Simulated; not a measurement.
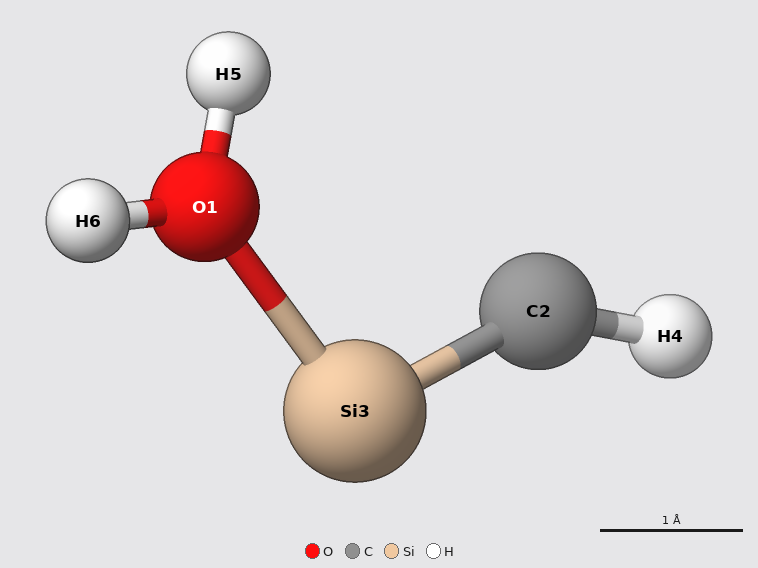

Orthographic view with a scale bar. Charge +1, singlet. Computed geometry: PBE-D4/def2-SVP optimisation. No frequency run is at hand to confirm it as a minimum.

Reconstruct the coordinates (Å) as seen: x to the right, y up, z towards the viewer, origin at the mean of the atomic positions.

```xyz
6
CH3OSi
O   -1.01   0.38   0.59
C    1.35  -0.36  -0.79
Si   0.05  -1.07   0.08
H    2.29  -0.54  -1.35
H   -0.84   1.32   0.36
H   -1.84   0.28   1.11
```

Time and hardware: the run behind this (6 atoms in its input) took 23 s on 2 threads of Arm Neoverse V1. The host was shared, and the program was a development build.
